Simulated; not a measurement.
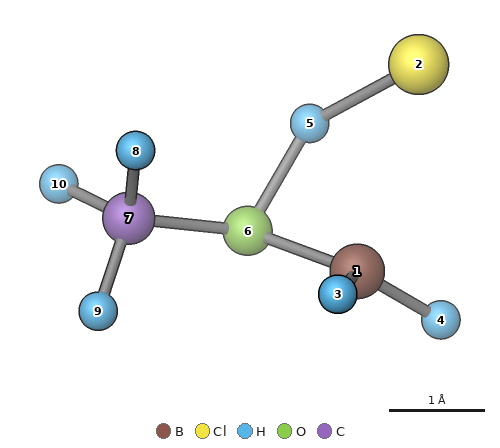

Starting structure of CH$_{6}$BClO. The picture is a ball-and-stick view, seen at a tilt.

The reaction that was planned forms B1–O6, Cl2–H5 and breaks B1–Cl2, H5–O6 (atoms numbered from 1 in input order).

Computed with RKS PBE0-D4/def2-TZVP.

The input:
```yaml
crystal:
  periodic: [false, false, false]
  atoms:
    - {symbol: B, position_ang: [-0.825117, -0.401631, -0.835501]}
    - {symbol: Cl, position_ang: [-0.197845, 1.583169, -1.748021]}
    - {symbol: H, position_ang: [-0.050911, -1.221140, -1.264364]}
    - {symbol: H, position_ang: [-1.997838, -0.397867, -1.094728]}
    - {symbol: H, position_ang: [-0.309818, 1.255776, -0.305882]}
    - {symbol: O, position_ang: [-0.484879, 0.206456, 0.450855]}
    - {symbol: C, position_ang: [0.732586, -0.181600, 1.072369]}
    - {symbol: H, position_ang: [1.592099, 0.013767, 0.410007]}
    - {symbol: H, position_ang: [0.699769, -1.252912, 1.315402]}
    - {symbol: H, position_ang: [0.841955, 0.396084, 1.999863]}
basis:
  gaussian: {orbitals: def2-TZVP}
hamiltonian: {xc: pbe0, dispersion: d4}
saddle:
  f_tol: 0.01
  max_steps: 50
  order_check: false
  mode_guess:
    - [-0.0598, -0.2738, 0.3578]
    - [0.1006, 0.3180, 0.1169]
    - [0.0017, -0.0265, -0.0088]
    - [0.0162, 0.0365, -0.0044]
    - [0.0050, 0.4041, -0.5959]
    - [-0.0950, -0.3304, 0.0828]
    - [-0.0194, -0.0668, 0.0091]
    - [-0.0286, -0.0022, -0.0017]
    - [0.0996, -0.0508, 0.0607]
    - [-0.0202, -0.0081, -0.0164]
```

Predict the outcome.

The search converged after 12 steps with a largest force component of 0.00036 eV/Å and a curvature of −8.71 eV/Å² along the mode that it followed. The largest moves after the best rigid fit, 0.032 Å, are those of H5 and H8. Largest moves by element: H 0.032 Å, Cl 0.027 Å, O 0.024 Å, B 0.012 Å, C 0.004 Å. Among the contacts that change: H5–O6 1.306 → 1.291 Å, B1–H3 1.206 → 1.193 Å, B1–H4 1.201 → 1.188 Å, C7–H10 1.098 → 1.089 Å.

The structure at the end:

```xyz
10

B    -0.8259   -0.4110   -0.8275
Cl   -0.1782    1.5895   -1.7313
H    -0.0528   -1.2119   -1.2566
H    -1.9802   -0.3887   -1.1088
H    -0.3154    1.2276   -0.2920
O    -0.5032    0.1958    0.4612
C     0.7340   -0.1800    1.0689
H     1.5686    0.0087    0.3885
H     0.7024   -1.2399    1.3208
H     0.8508    0.4100    1.9768
```

Run time: the run behind this (10 atoms in its input) needed 86 s of wall time on 4 threads (processor not recorded). The program was a development build.
